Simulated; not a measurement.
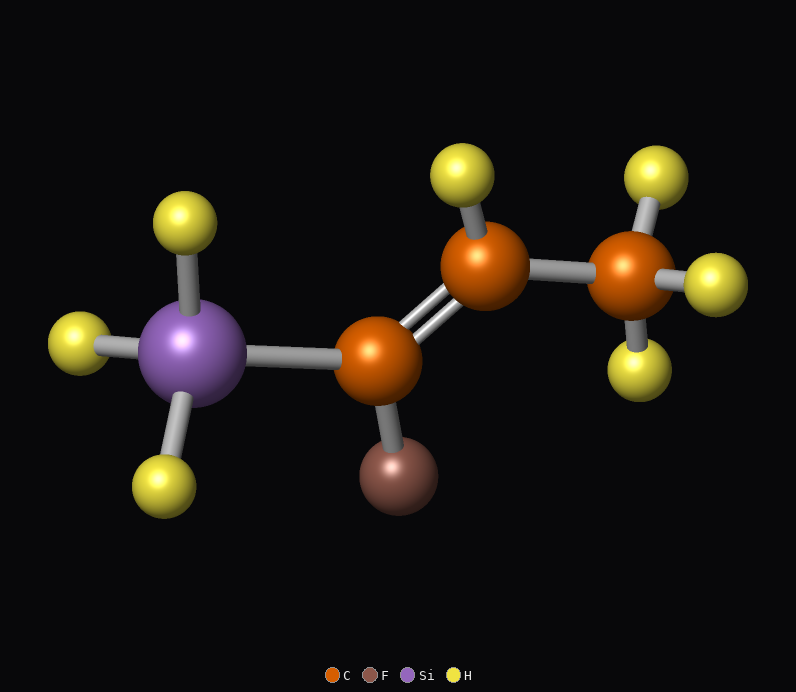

The picture comes from a calculation with the program.

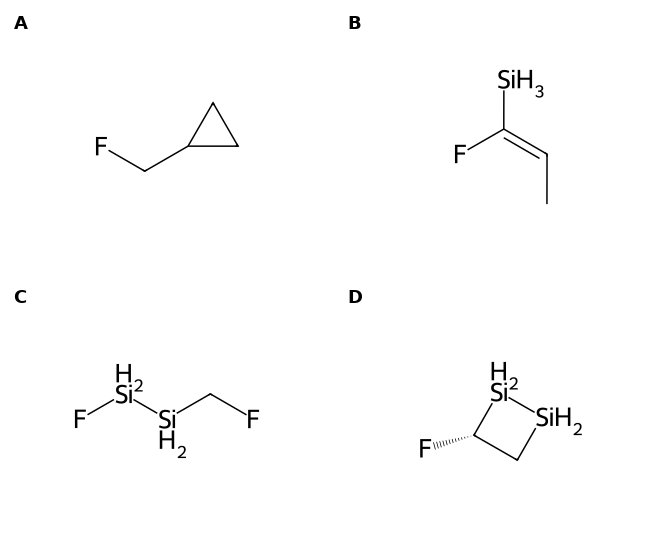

**The first picture shows one of the molecules drawn in the second. Which?**

B, `C/C=C(\F)[SiH3]`.

Run times: 4 timed runs behind this took 6.5 to 27 s of wall time each, on 4 threads of Arm Neoverse N1 or Arm Neoverse V1 (where recorded). Some shared hosts; development build.
